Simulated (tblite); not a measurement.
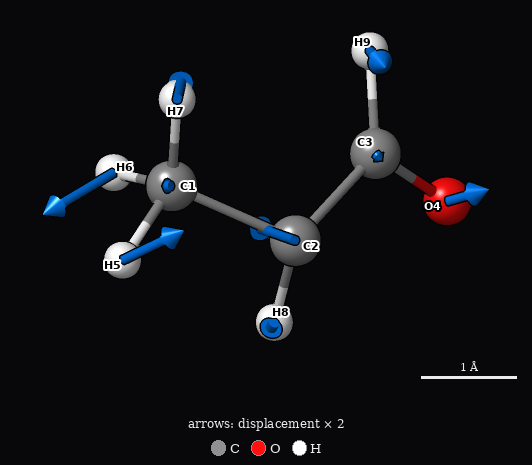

This is a relaxation of C$_{3}$H$_{5}$O (multiplicity 2). The starting structure is drawn; blue arrows show the displacements, 2 times their true length. The two geometries are superimposed by the best rigid fit.

Style: ball-and-stick. Shown at a tilt.

Method: GFN2-xTB geometry optimisation, gas phase in tblite. 

What did the optimiser do to the structure, and how much energy did it gain?

H6 moves most after the best rigid fit: 0.54 Å. Largest moves by element: H 0.54 Å, C 0.53 Å, O 0.28 Å. Some distances before and after: C2–C3 1.496 → 1.412 Å, C2–H8 1.119 → 1.081 Å, C1–H5 1.121 → 1.093 Å, C3–H9 1.088 → 1.107 Å. Among the angles between lasting bonds that change: C3–C2–H8 104.2° → 117.6°, C1–C2–H8 106.7° → 118.6°, C1–C2–C3 114.0° → 123.8°. After 61 geometry steps the energy has fallen by 19.0 kcal/mol.

Timing: the GFN2-xTB geometry optimisation behind this (9 atoms in its input) needed 0.27 s of wall time on one thread of Arm Neoverse N1, with a peak memory of 0.18 GiB. The host was shared, so the time is rough.
